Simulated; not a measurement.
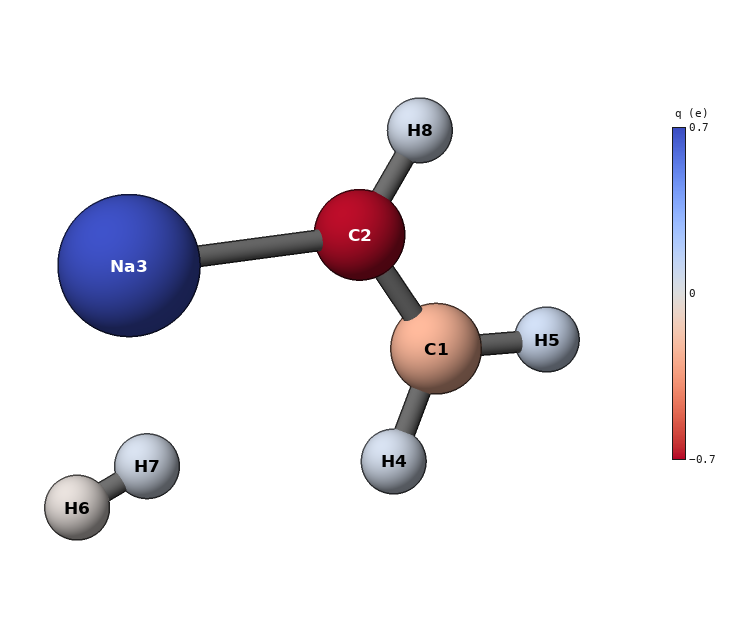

Atoms are coloured by their Mulliken charges. Computed geometry: PBE0-D4/def2-TZVP optimisation. No frequency run is at hand to confirm it as a minimum. Method: RKS PBE0-D4/def2-TZVP.

Give the Mulliken charges atom by atom.

| atom | value (e) |
| --- | --- |
| C1 | −0.25 |
| C2 | −0.68 |
| Na3 | 0.69 |
| H4 | 0.06 |
| H5 | 0.09 |
| H6 | −0.03 |
| H7 | 0.06 |
| H8 | 0.07 |

Mulliken values depend strongly on the basis set and can even reverse the polarity of a bond.

Timing: the PBE0-D4/def2-TZVP run behind this (8 atoms in its input) took 24 s of wall time on 2 threads of Arm Neoverse V2. The host was shared, and the program was a development build.
